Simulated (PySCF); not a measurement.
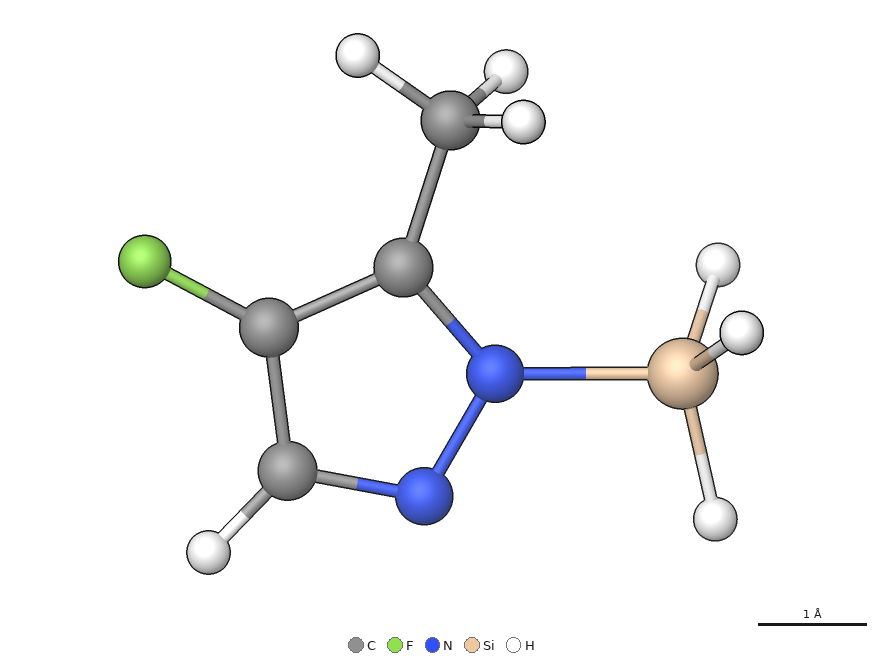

The picture shows a molecular structure as a ball-and-stick model. Every bond is drawn as one stick, whatever its order.

Computed geometry: GFN2-xTB optimisation. No frequency run is at hand to confirm it as a minimum.

> Give the formula.

C4H7FN2Si, 15 atoms: 4 carbon, 7 hydrogen, 1 fluorine, 2 nitrogen and 1 silicon.

> How many bonds of each kind are drawn?

4 C–H, 3 C–C, 3 Si–H, 2 C–N, 1 C–F, 1 N–N, 1 N–Si.

> Name some functional groups or characteristic bonds that it holds.

Among them: C–F bond, Si–H bond, Si–N bond.

More results for the same structure follow; atom numbers are the same in all pictures, views and colours differ.

## Shape

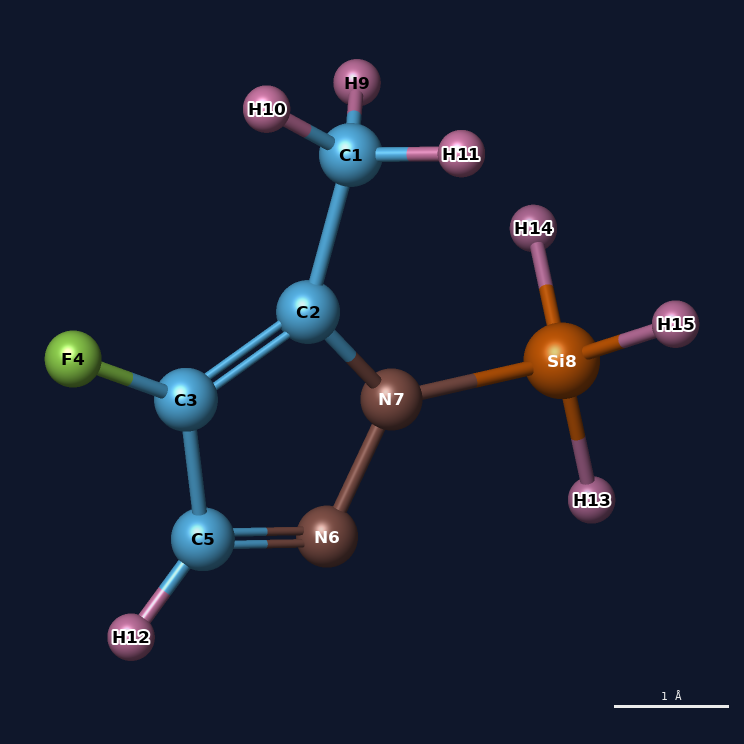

Numbered structure. No frequency run is at hand to confirm it as a minimum.

Estimate the angles C1–C2–C3, C1–C2–N7, C2–C1–H10, C2–C3–F4, C2–C3–C5, C2–N7–Si8, C3–C2–N7, C3–C5–N6, C3–C5–H12, F4–C3–C5, N6–C5–H12, N6–N7–Si8.

| angle | degrees |
| --- | --- |
| C1–C2–C3 | 130.9 |
| C1–C2–N7 | 123.3 |
| C2–C1–H10 | 109.4 |
| C2–C3–F4 | 126.5 |
| C2–C3–C5 | 106.4 |
| C2–N7–Si8 | 130.7 |
| C3–C2–N7 | 105.7 |
| C3–C5–N6 | 109.4 |
| C3–C5–H12 | 129.0 |
| F4–C3–C5 | 127.1 |
| N6–C5–H12 | 121.5 |
| N6–N7–Si8 | 118.2 |

## Dipole moment

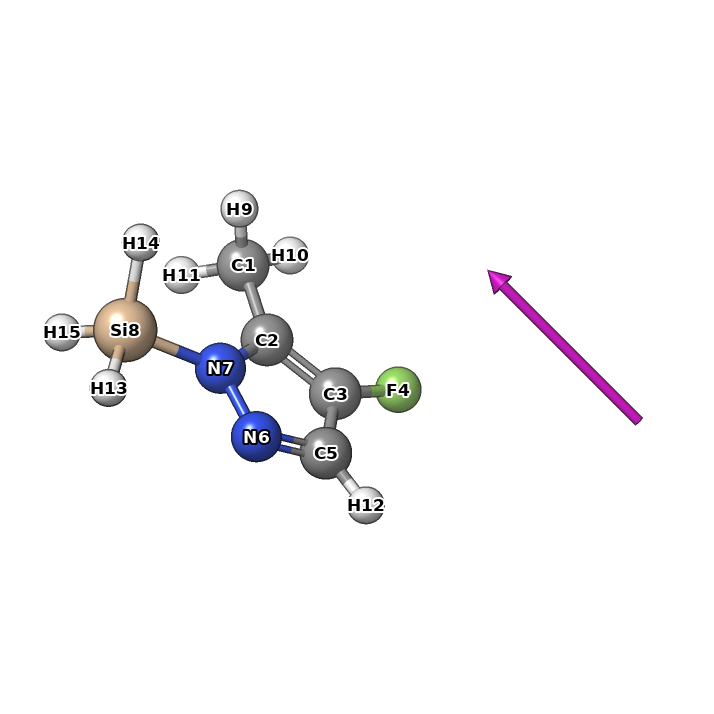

The arrow beside the molecule shows the direction of the dipole moment, from the negative to the positive end (its length means nothing). No frequency run is at hand to confirm it as a minimum. Properties computed with B3LYP/pcJ-1, gas phase (PySCF 2.14.0).

> How large is the dipole moment?

2.66 D; it points from the side of H12 to the side of H14, H15 (the outermost atoms at the two ends).

## Spin–spin coupling

No frequency run is at hand to confirm it as a minimum. Method: B3LYP/pcJ-1 indirect spin-spin coupling, non-relativistic, gas phase (PySCF 2.14.0). Isotopes: 13C, 19F, 1H, 15N, 29Si.

Give the spin–spin coupling constants of these pairs, with the number of bonds between them: C3/F4, Si8/H13, C1/N7, C2/Si8, N6/H12, F4/N7, F4/H12, N7/H11.

```tsv
pair	bonds apart	J (Hz)
C3, F4	1	−317.6
Si8, H13	1	−264.0
C1, N7	2	−2.1
C2, Si8	2	−6.3
N6, H12	2	−14.2
F4, N7	3	−0.9
F4, H12	3	−5.5
N7, H11	3	−0.7
```

Density functionals are unreliable for couplings to fluorine, so those rows may be far off.

## Quadrupole coupling

No frequency run is at hand to confirm it as a minimum. Electric field gradients from the ground-state density, B3LYP/pcJ-1 (PySCF 2.14.0), non-relativistic apart from any core potentials.

Give the largest field-gradient component, the quadrupole coupling constant and the asymmetry for 14N at N6 (Q = 20.44 mb), 14N at N7 (Q = 20.44 mb), 2H at H9 (Q = 2.86 mb), 2H at H10 (Q = 2.86 mb).

```json
{"atom": "N6", "V_zz (a.u.)": "−1.041", "e²qQ/h (MHz)": "−5.00", "η": "0.62"}
{"atom": "N7", "V_zz (a.u.)": "0.591", "e²qQ/h (MHz)": "2.84", "η": "0.95"}
{"atom": "H9", "V_zz (a.u.)": "0.298", "e²qQ/h (MHz)": "0.200", "η": "0.03"}
{"atom": "H10", "V_zz (a.u.)": "0.300", "e²qQ/h (MHz)": "0.202", "η": "0.04"}
```

The geometry is semi-empirical. Around Si such bond lengths and angles can be off by a tenth of an ångström or more and by several degrees, and values that hang on the shape move with them.

The B3LYP/pcJ-1 indirect spin-spin coupling run behind this (15 atoms in its input) took 3.4 min of wall time on one thread of Arm Neoverse N1, with a peak memory of 1.2 GiB. The host was shared with other jobs, which can slow a run.
